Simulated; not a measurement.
# Quasiparticle gap of Y2CF2 (MXene monolayer)

How far does one-shot GW move the PBE gap of Y2CF2 (MXene monolayer)?

Main program and level: unnamed code; PBE, then G0W0 on it, plane waves, PAW.

## Step 1: The starting structure

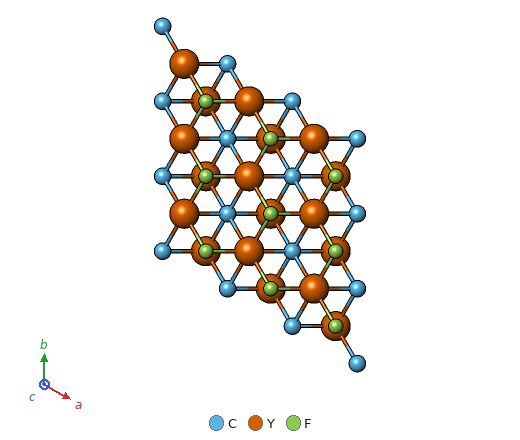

Start, viewed from above; carbon blue, yttrium orange, fluorine green. 3×3×1 cells are drawn. Some periodic images of atoms are drawn too.

The cell holds 5 atoms: 1 C, 2 Y and 2 F. Cell: a = 3.560 Å, b = 3.560 Å, c = 36.200 Å, α = 90.0°, β = 90.0°, γ = 120.0°. It derives from C1F2Y2. Vacuum lies along c.

Structure file:

```
C Y F
1.0
     3.56000    0.00000    0.00000
    -1.78000    3.08305    0.00000
     0.00000    0.00000   36.20000
C Y F
1 2 2
Direct
  0.00000 0.00000 0.50000
  0.33333 0.66667 0.53591
  0.66667 0.33333 0.46409
  0.66667 0.33333 0.56215
  0.33333 0.66667 0.43785
```

The start is a generated structure, not a measured one. The default PAW set here is soft_2. Its files were made with PBE. The Coulomb interaction is cut off across the vacuum.

## Step 2: Relaxation

The structure is relaxed first.

This step: DFT, PBE-D3(BJ), plane waves, PAW.

The input, input.yaml:

```yaml
crystal:
  lattice:
    - [3.56, 0.0, 0.0]
    - [-1.78, 3.0830504375, 0.0]
    - [0.0, 0.0, 36.2]
  atoms:
    - { symbol: C, position: [0.0, 0.0, 0.5] }
    - { symbol: "Y", position: [0.3333333333, 0.6666666667, 0.5359116022] }
    - { symbol: "Y", position: [0.6666666667, 0.3333333333, 0.4640883978] }
    - { symbol: F, position: [0.6666666667, 0.3333333333, 0.5621546961] }
    - { symbol: F, position: [0.3333333333, 0.6666666667, 0.4378453039] }
  periodic: [true, true, false]
kpoints:
  mp_grid: { grid: [9, 9, 1] }
hamiltonian:
  xc: pbe
  dispersion: d3bj
scf:
  occupations: { method: fermi_dirac, width: 0.02 }
relax:
  f_tol: 0.01
  max_steps: 100
  cell: {}
```

Started as:

```bash
dft run input.yaml --threads 4 --pin off --max-ram 17510MiB --backend cpu --events-out ev --progress --plain --runs-dir out
```

Numbers of over 12 decimals in the logs are rounded to 6 here.

What it wrote:

```text
Engine: dft, aarch64-unknown-linux-gnu
Pseudopotentials: kind: paw
Pseudopotential: C, paw, valence charge 4, recommended cutoff 420 eV (normal), C.paw
Pseudopotential: Y, paw, valence charge 11, recommended cutoff 420 eV (normal), Y.paw
Pseudopotential: F, paw, valence charge 7, recommended cutoff 420 eV (normal), F.paw
Functional definition: PBE
  parameter kappa = 0.804
  parameter beta = 0.066725
  exchange = pbe_x(kappa = kappa, mu = beta*pi^2/3)
  correlation = pbe_c(beta = beta)
Crystal: 5 atoms, lattice volume = 397.319 Å³
Basis set: ecut = 420 eV, 7663 PW (Γ), exchange–correlation on 48×48×486 points (8 copies of the dense FFT grid, shifted against one another)
Bands: 25, of which v1, the nominal top of the filled ones, is band 20 counted from 1 (19 counted from 0)
Symmetry: 12 space group operations
Space group: P-3m1 (ITA 164), of the structure as read, at distance tolerance 7.4e-5 Å
k-points: 12 of 81
Non-local potential: C, projectors of the file, l = 0: 2, l = 1: 2, l = 2: 1
Non-local potential: Y, projectors of the file, l = 0: 3, l = 1: 2, l = 2: 2, l = 3: 1
Non-local potential: F, projectors of the file, l = 0: 2, l = 1: 2, l = 2: 1
PAW form: soft (Blöchl's): semilocal exchange-correlation on the pseudo side does not see the compensation charge
PAW one-centre angular grid: C, 110 points (default); XC on 64 Gauss nodes
PAW one-centre angular grid: Y, 590 points (default); XC on 64 Gauss nodes
PAW one-centre angular grid: F, 110 points (default); XC on 64 Gauss nodes
Initial density: superposition of atomic densities (neutral atoms: chi_scale 0, normalization atom), corrected by the library's trained network
Initial wavefunctions: pseudopotential atomic-orbital guess
Functional: x = pbe(κ = 0.804, μ = 0.219515), c = pbe(β = 0.066725)
SCF iter   1: F=—  HF=-9571.752568 eV  |F-HF|=—  |Δ(HF+E_count)|=         —  Δρ=2.28e-3  dr2=1.94e-2  ethr=1.77e-3  ⟨swp⟩=11.0  Hψ=2113  notcnv=0
preconditioner: auto → Resta (q_TF=auto, 1.861 Å⁻¹)  ε∞=1.5  [insulator: Δε(μ)=1.453 eV  Ē_g=14.576 eV  σ=0.020 eV  W_gap=1.00  n_scr=20 (ndim 8)  ℏωp=10.5 eV  f_vac=0.796  D(μ)=0.00/eV (n_scr^D=0)  ε∞_Penn≈1.5  vacuum switching on, ρ_ref=1.5e-2 e/Å³]
SCF iter   2: F=—  HF=-9571.751452 eV  |F-HF|=—  |Δ(HF+E_count)|=   1.12e-3  Δρ=1.16e-3  dr2=5.07e-3  ethr=4.86e-5  ⟨swp⟩=5.2  Hψ=839  notcnv=0  defer=12
SCF iter   3: F=—  HF=-9571.751350 eV  |F-HF|=—  |Δ(HF+E_count)|=   1.02e-4  Δρ=5.91e-4  dr2=1.52e-3  ethr=1.27e-5  ⟨swp⟩=2.3  Hψ=478  notcnv=0  defer=12
SCF iter   4: F=—  HF=-9571.751217 eV  |F-HF|=—  |Δ(HF+E_count)|=   1.33e-4  Δρ=1.80e-4  dr2=1.16e-4  ethr=3.80e-6  ⟨swp⟩=2.9  Hψ=524  notcnv=0  defer=12
SCF iter   5: F=—  HF=-9571.751231 eV  |F-HF|=—  |Δ(HF+E_count)|=   1.44e-5  Δρ=7.34e-5  dr2=1.61e-5  ethr=2.90e-7  ⟨swp⟩=3.1  Hψ=634  notcnv=0  defer=12
SCF iter   6: F=—  HF=-9571.751304 eV  |F-HF|=—  |Δ(HF+E_count)|=   7.24e-5  Δρ=1.72e-5  dr2=8.03e-7  ethr=4.02e-8  ⟨swp⟩=3.4  Hψ=679  notcnv=0  defer=12
SCF iter   7: F=-9571.751307 eV  HF=-9571.751307 eV  |F-HF|=2.43e-8  |Δ(HF+E_count)|=   3.44e-6  Δρ=4.87e-6  dr2=5.11e-8  ethr=2.50e-10  ⟨swp⟩=5.2  Hψ=1712  notcnv=0
SCF 1 converged in 7 iterations: F = -9571.751307 eV  dr2 = 5.11e-8
  greatest PAW one-centre occupation: 0.993 electrons in one spin orbital (limit 2), on the Y atom at site 2 (counted from 0), in its partial waves of l = 0
relax step   1: F+E_penalty+E_count = -9571.75130700 eV  Δ(F+E_penalty+E_count) = +0.000e0 eV  max|allowed force component| = 1.559e0 eV/Å  Δτ_max = 0.0000 Å  P = +5.578 N/m  Ω = 397.319 Å³  fix = [c, alpha, beta]  reactions: c +0.000 N/m  (7 SCF iters, dr2 threshold 1.00e-7 eV, accepted)
[...]
relax step   2: F+E_penalty+E_count = -9572.13321178 eV  Δ(F+E_penalty+E_count) = -3.819e-1 eV  max|allowed force component| = 7.061e-1 eV/Å  Δτ_max = 0.1946 Å  P = +0.455 N/m  Ω = 400.453 Å³  energy of the carried Pulay correction = -1.337e-3 eV  fix = [c, alpha, beta]  reactions: c +0.000 N/m  (8 SCF iters, dr2 threshold 5.00e-7 eV, accepted)
[...]
relax step   3: F+E_penalty+E_count = -9572.16036048 eV  Δ(F+E_penalty+E_count) = -2.715e-2 eV  max|allowed force component| = 8.834e-1 eV/Å  Δτ_max = 0.1321 Å  P = -0.985 N/m  Ω = 398.582 Å³  energy of the carried Pulay correction = -5.401e-4 eV  fix = [c, alpha, beta]  reactions: c -0.000 N/m  (7 SCF iters, dr2 threshold 5.00e-7 eV, accepted)
[...]
relax step   4: F+E_penalty+E_count = -9572.20076922 eV  Δ(F+E_penalty+E_count) = -4.041e-2 eV  max|allowed force component| = 6.400e-2 eV/Å  Δτ_max = 0.0330 Å  P = +0.101 N/m  Ω = 395.197 Å³  energy of the carried Pulay correction = +9.108e-4 eV  fix = [c, alpha, beta]  reactions: c +0.000 N/m  (7 SCF iters, dr2 threshold 5.00e-7 eV, accepted)
[...]
relax step   5: F+E_penalty+E_count = -9572.20045922 eV  Δ(F+E_penalty+E_count) = +3.100e-4 eV  max|allowed force component| = 2.149e-2 eV/Å  Δτ_max = 0.0092 Å  P = -0.200 N/m  Ω = 396.771 Å³  energy of the carried Pulay correction = +2.349e-4 eV  fix = [c, alpha, beta]  reactions: c -0.000 N/m  (6 SCF iters, dr2 threshold 2.56e-7 eV, accepted)
[...]
relax step   6: F+E_penalty+E_count = -9572.20087745 eV  Δ(F+E_penalty+E_count) = -4.182e-4 eV  max|allowed force component| = 7.375e-3 eV/Å  Δτ_max = 0.0011 Å  P = -0.030 N/m  Ω = 396.113 Å³  energy of the carried Pulay correction = +5.172e-4 eV  fix = [c, alpha, beta]  reactions: c -0.000 N/m  (5 SCF iters, dr2 threshold 4.74e-8 eV, accepted)
[...]
relax step   7: F+E_penalty+E_count = -9572.20039745 eV  Δ(F+E_penalty+E_count) = +4.800e-4 eV  max|allowed force component| = 7.426e-3 eV/Å  Δτ_max = 0.0000 Å  P = -0.036 N/m  Ω = 396.113 Å³  fix = [c, alpha, beta]  reactions: c -0.000 N/m  stress off target by 3.63e-2 N/m on what of the cell is left free  SCF on the basis re-selected at this cell (its energy is not comparable with the rows above)  (6 SCF iters)
basis re-selected at this cell: Δ(F+E_penalty+E_count) = +4.800e-4 eV, ΔP = -0.006 N/m vs the last step (what re-selecting the basis moved, of the pressure what is left beyond the Pulay correction that the steps carried, after the strain that the cell walked since its last selection, with what the two solves' SCF thresholds leave and, on support functions, any second-order correction that the steps lacked; it is no m [...]
SCF converged after 6 iterations
Free energy (F): -9572.200397 eV
Harris-Foulkes:  -9572.200397 eV  (|F-HF|=2.36e-11)
Internal energy: -9572.200397 eV  (E = F + TS)
E sigma→0 (E₀):  -9572.200397 eV
Fermi energy:    -3.717388 eV
--- Per-component energies (eV) ---
  E_band       = -781.628909
  E_kinetic    = 1114.375392
  E_local      = -93530.082083  (includes V_loc(G=0)·N_el)
  E_nonlocal   = 272.408144
  E_hartree    = 46136.289115
  E_xc         = -557.734144
  E_vxc        = -666.683598  (∫ρ·V_xc dr)
  E_paw        = -6150.187345  (= ΣΔE_a)
  E_vpaw       = -244.229102  (= ΣTr[D̂ρ^β])
  E_aug_tail   = 0.004139  (compensation charges beyond the density's cutoff)
  E_ewald      = 43143.488281
  E_disp       = -0.761897  (pairwise vdW)
  E_smearing   = -0.000000  (= −TS)
  E_closure    = -0.000000  (closes the sum)
  Σ components = -9572.200397   (vs F -9572.200397, Δ=0.00e0)
--- Forces (eV/Å), atoms counted from 1 ---
  atom   1  C      0.00000000    -0.00000000     0.00000000
  atom   2  Y      0.00000000    -0.00000000    -0.00742629
  atom   3  Y      0.00000000     0.00000000     0.00742629
  atom   4  F     -0.00000000    -0.00000000    -0.00113529
  atom   5  F     -0.00000000     0.00000000     0.00113529
  max |Σ_I F_I| component: 1.73e-18 eV/Å
--- 2D stress c σ (N/m, compression-positive) ---
       -0.036295       0.000000      -0.000000
        0.000000      -0.036295       0.000000
       -0.000000       0.000000      -0.000000
  P = ½ c Tr σ = -0.0363 N/m
--- Relaxed structure (6 steps of the walk, 6 accepted, 1 SCFs on fresh bases) ---
  F+E_penalty+E_count = -9572.20039745 eV   max|allowed force component| = 7.426e-3 eV/Å   (the final SCF, on the basis selected at the relaxed cell)
  cell:  # Å, volume = 396.1126 Å³
    - [3.554592, 0, 0]
    - [-1.777296, 3.078367, 0]
    - [0, 0, 36.2]
  atoms:
    - { symbol: C, position: [0, 0, 0.5] }
    - { symbol: Y, position: [0.333333, 0.666667, 0.537878] }
    - { symbol: Y, position: [0.666667, 0.333333, 0.462122] }
    - { symbol: F, position: [0.666667, 0.333333, 0.570358] }
    - { symbol: F, position: [0.333333, 0.666667, 0.429642] }
```

Wall time 15 s (4 threads of Arm Neoverse V1, shared host); peak memory 0.7 GiB.

Relaxation path:

| step | energy less that of the first step (eV) | largest force component (eV/Å) | volume (Å³) |
| --- | --- | --- | --- |
| 1 | 0.0000 | 1.5595 | 397.32 |
| 2 | -0.3819 | 0.7061 | 400.45 |
| 3 | -0.4091 | 0.8834 | 398.58 |
| 4 | -0.4495 | 0.0640 | 395.20 |
| 5 | -0.4492 | 0.0215 | 396.77 |
| 6 | -0.4496 | 0.0074 | 396.11 |
| 7* | -0.4491 | 0.0074 | 396.11 |

Relaxation steps marked * repeat the geometry before them on a plane-wave basis chosen anew for their cell, so energy and pressure can jump there.

The run keeps the 12 symmetry operations that it works with, so distortions that break them were not tested.

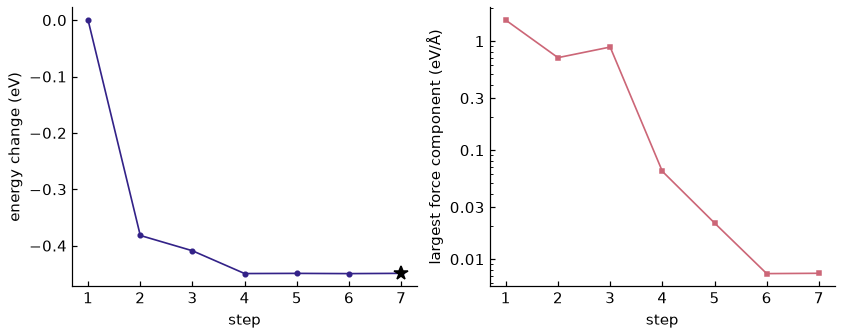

Energy and largest force along the relaxation. Stars mark steps on a basis chosen anew.

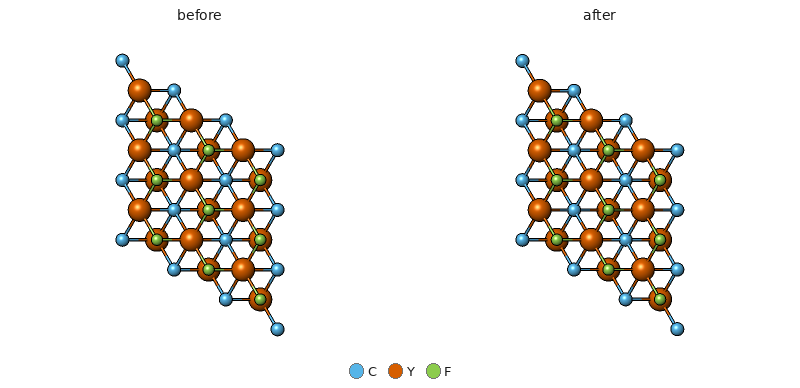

Before and after, at one scale.

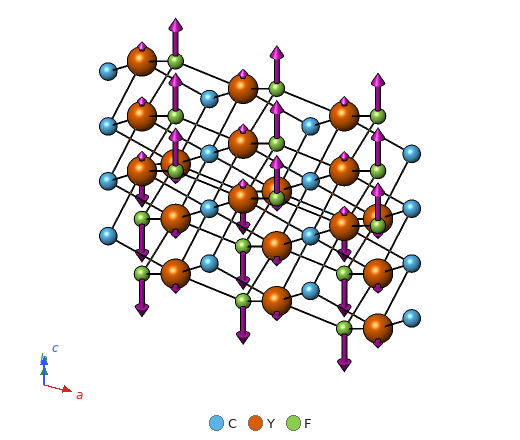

Displacements in the relaxation, exaggerated, measured against the changing cell; the longest in the cell stands for 0.30 Å. 3×3×1 cells are drawn. Some periodic images of atoms are drawn too.

| cell as run | before | after | change |
| --- | --- | --- | --- |
| a (Å) | 3.560 | 3.555 | -0.2 % |
| b (Å) | 3.560 | 3.555 | -0.2 % |

The atoms that moved most (Å, along periodic axes as changes of fractional coordinates times the final cell, across vacuum about the mean position):

| atom | dx | dy | dz | length |
| --- | --- | --- | --- | --- |
| F4 | 0.000 | 0.000 | 0.297 | 0.297 |
| F5 | 0.000 | 0.000 | -0.297 | 0.297 |
| Y3 | 0.000 | 0.000 | -0.071 | 0.071 |
| Y2 | 0.000 | 0.000 | 0.071 | 0.071 |

Final coordinates:

```cif
data_structure
_symmetry_space_group_name_H-M 'P 1'
_symmetry_Int_Tables_number 1
_cell_length_a 3.5546
_cell_length_b 3.5546
_cell_length_c 36.2000
_cell_angle_alpha 90.000
_cell_angle_beta 90.000
_cell_angle_gamma 120.000
_cell_volume 396.11
loop_
_atom_site_label
_atom_site_type_symbol
_atom_site_fract_x
_atom_site_fract_y
_atom_site_fract_z
_atom_site_occupancy
C1 C 0.00000 0.00000 0.50000 1
Y2 Y 0.33333 0.66667 0.53788 1
Y3 Y 0.66667 0.33333 0.46212 1
F4 F 0.66667 0.33333 0.57036 1
F5 F 0.33333 0.66667 0.42964 1
```

## Step 3: Bands along the symmetry lines

Levels along a band path and on the mesh show where this functional puts the band edges.

This step: DFT, PBE, plane waves, PAW.

The cell differs from the one that the last finished run ended in (c 36.200 → 33.400 Å).

The input, input.yaml:

```yaml
crystal:
  lattice:
    - [3.5545917742, 0.0, 0.0]
    - [-1.7772958871, 3.0783667766, 0.0]
    - [0.0, 0.0, 33.4]
  atoms:
    - { symbol: C, position: [0.0, 0.0, 0.5] }
    - { symbol: "Y", position: [0.3333333333, 0.6666666667, 0.5410538645] }
    - { symbol: "Y", position: [0.6666666667, 0.3333333333, 0.4589461355] }
    - { symbol: F, position: [0.6666666667, 0.3333333333, 0.5762566794] }
    - { symbol: F, position: [0.3333333333, 0.6666666667, 0.4237433206] }
  periodic: [true, true, false]
kpoints:
  mp_grid: { grid: [6, 6, 1] }
  band_path:
    path:
      - [0, 0, 0]
      - [0.5, 0, 0]
      - [0.3333333333333, 0.3333333333333, 0]
      - [0, 0, 0]
    npoints: 10
hamiltonian:
  xc: pbe
scf:
  occupations: { method: fermi_dirac, width: 0.02 }
  n_extra_bands: 5
output:
  eigenvalues: true
  forces: true
  stress: true
  write_density: true
  write_potential: true
  elf: true
  volumetric_format: npy
```

What it wrote:

```text
[...]
Crystal: 5 atoms, lattice volume = 365.474 Å³
Basis set: ecut = 420 eV, 7053 PW (Γ), exchange–correlation on 48×48×450 points (8 copies of the dense FFT grid, shifted against one another)
Bands: 25, of which v1, the nominal top of the filled ones, is band 20 counted from 1 (19 counted from 0)
Symmetry: 12 space group operations
[...]
k-points: 7 of 36
[...]
SCF iter   1: F=—  HF=-9571.437868 eV  |F-HF|=—  |Δ(HF+E_count)|=         —  Δρ=2.20e-3  dr2=1.70e-2  ethr=1.77e-3  ⟨swp⟩=10.3  Hψ=1192  notcnv=0
[...]
SCF iter   8: F=-9571.433520 eV  HF=-9571.433520 eV  |F-HF|=2.36e-8  |Δ(HF+E_count)|=   6.82e-8  Δρ=3.53e-6  dr2=3.74e-8  ethr=2.50e-10  ⟨swp⟩=22.0  Hψ=1871  notcnv=0
SCF 1 converged in 8 iterations: F = -9571.433520 eV  dr2 = 3.74e-8
[...]
NSCF: frozen V_eff on 31 k-points
WARN: The output density's exchange-correlation potential varies sharply where the density is thin. Do not read a vacuum level from v_tot or v_xc, or from such a field of the output density. On a cell that repeats whose density bears no net charge and no dipole along the vacuum's axis use v_es (v_loc + v_h of the components); under efield.dipole_correction with no amplitude use v_es + v_field, which holds any externa [...]
SCF converged after 8 iterations
Free energy (F): -9571.433520 eV
[...]
Internal energy: -9571.433520 eV  (E = F + TS)
E sigma→0 (E₀):  -9571.433520 eV
Fermi energy:    -3.726457 eV
[...]
--- Forces (eV/Å), atoms counted from 1 ---
  atom   1  C      0.00000000    -0.00000000     0.00000000
  atom   2  Y      0.00000000    -0.00000000     0.03271082
  atom   3  Y      0.00000000     0.00000000    -0.03271082
  atom   4  F     -0.00000000    -0.00000000     0.02861566
  atom   5  F     -0.00000000     0.00000000    -0.02861566
  max |Σ_I F_I| component: 9.25e-18 eV/Å
--- 2D stress c σ (N/m, compression-positive) ---
        1.191875       0.000000       0.000000
       -0.000000       1.191875       0.000000
        0.000000       0.000000       0.000000
  P = ½ c Tr σ = 1.1919 N/m
--- Band table (eV; the first three rows and the last of 7) ---
  k-point 0: bands = [... 16 lower, -9.8753, -5.7819, -4.2782, -4.2782, -1.4489 (-1.4489°), -1.2826, -1.1060, -1.1060, ... 1 higher]
  k-point 1: bands = [... 16 lower, -9.7822, -5.4891, -4.9437, -4.3607, -1.8944, -1.1502 (-1.1502°), -0.8653, -0.6843, ... 1 higher]
  k-point 2: bands = [... 16 lower, -9.8803, -5.6837, -5.0486, -4.4366, -2.8112, -0.4437, 0.1353 (0.1354°), 0.2582, ... 1 higher]
  k-point 6: bands = [... 16 lower, -9.8062, -5.5146, -5.5146, -4.9005, -1.2727, -0.2888, -0.2888, 0.3844, ... 1 higher]
  ° read free of the cell's end (the report's vacuum.weakly_bound_levels)
```

Elapsed: 3.4 s, on 4 threads; peak memory 0.65 GiB; 13 s of CPU time.

Numbers from this step:

| Quantity | Value |
| --- | --- |
| filled bands | 20 |
| gap | 1.111 eV |
| valence top at | Γ |
| conduction bottom at | M |
| least direct gap | 1.277 eV |
| cell height | 33.4 Å |
| thickness between outer atoms | 5.094 Å |
| ionisation potential (top face) | 4.278 eV |
| electron affinity (top face) | 3.168 eV |

Over mesh and path the gap is 1.111 eV, from k = Γ to k = (0.500, 0.000, 0.000). The least direct gap found is 1.277 eV, at k = (0.500, 0.000, 0.000). The program's warnings for this run: xc potential rough in thin density.

Electronic bands along the path, in eV, zero at the top of the highest nominally filled band:

| point | band 17 | band 18 | band 19 | band 20 | band 21 | band 22 | band 23 | band 24 |
| --- | --- | --- | --- | --- | --- | --- | --- | --- |
| Γ | -5.60 | -1.50 | 0.00 | 0.00 | 2.83 | 3.00 | 3.17 | 3.17 |
| M | -5.53 | -1.59 | -0.63 | -0.17 | 1.11 | 4.33 | 4.89 | 5.08 |
| K | -5.53 | -1.24 | -1.24 | -0.62 | 3.01 | 3.99 | 3.99 | 4.66 |
| Γ | -5.60 | -1.50 | 0.00 | 0.00 | 2.83 | 3.00 | 3.17 | 3.17 |

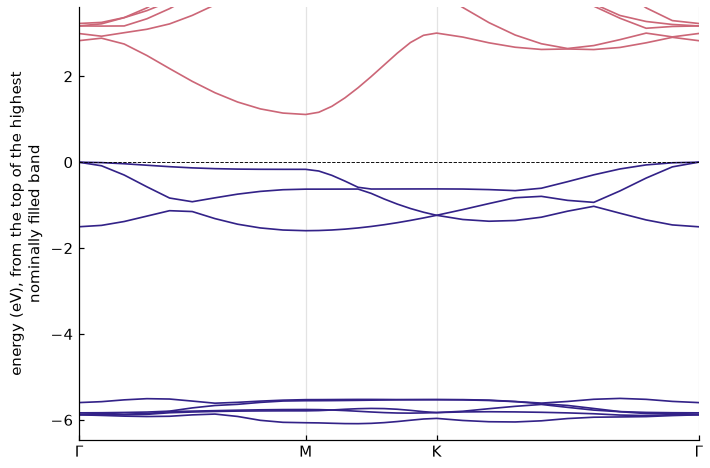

Electronic bands along the path; lines of filled and empty bands in two colours.

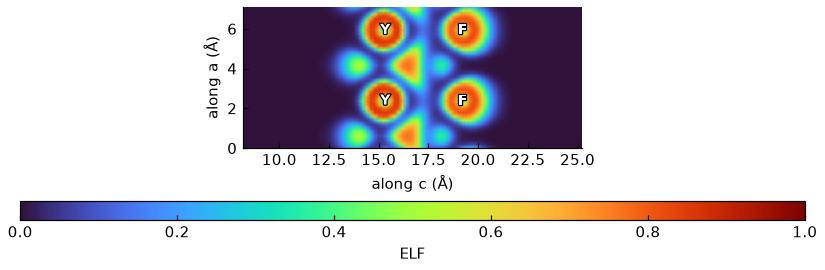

ELF in the ca plane at fractional y = 0.333, with atoms of Y and F within 0.2 Å of it. It is the smooth field of the valence electrons, not physical close to the nuclei. The far vacuum is left out of the map.

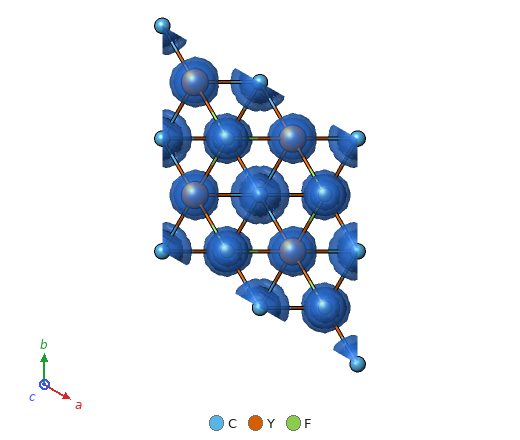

Surface of ELF = 0.79. 2×2×1 cells are drawn.

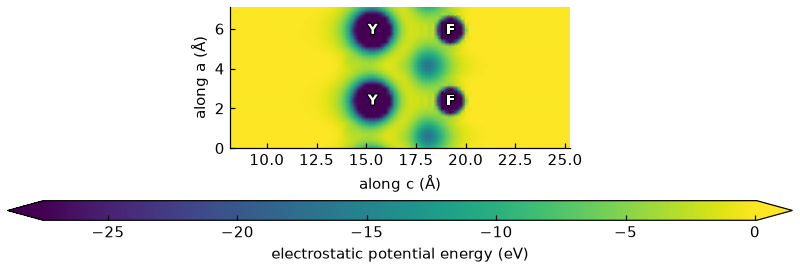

Electrostatic potential energy in the ca plane at fractional y = 0.333, with atoms of Y and F within 0.2 Å of it. With pseudopotentials it is smooth inside the atoms' cores, unlike the true potential. The far vacuum is left out of the map.

(Part 1 of 2 ends here.)

[Paths, hosts, dates, memory and timing lines, banners, echoed tables and standing remarks are left out of the program output.]

[Logs are printed without paths, hosts, clocks, repeated set-up lines and the standing remarks that a program may print on its own settings, such as how far it seeks lower states.]

[Runs of the session that timed out or met a known fault of the program may be left out.]

[Cells called generated may have been cut or substituted from an entry of the Crystallography Open Database or the Materials Project.]

[Hosts, paths, dates, database ids (printed as entryN), source tags and the programs' standing remarks are cut or masked in the printed files.]
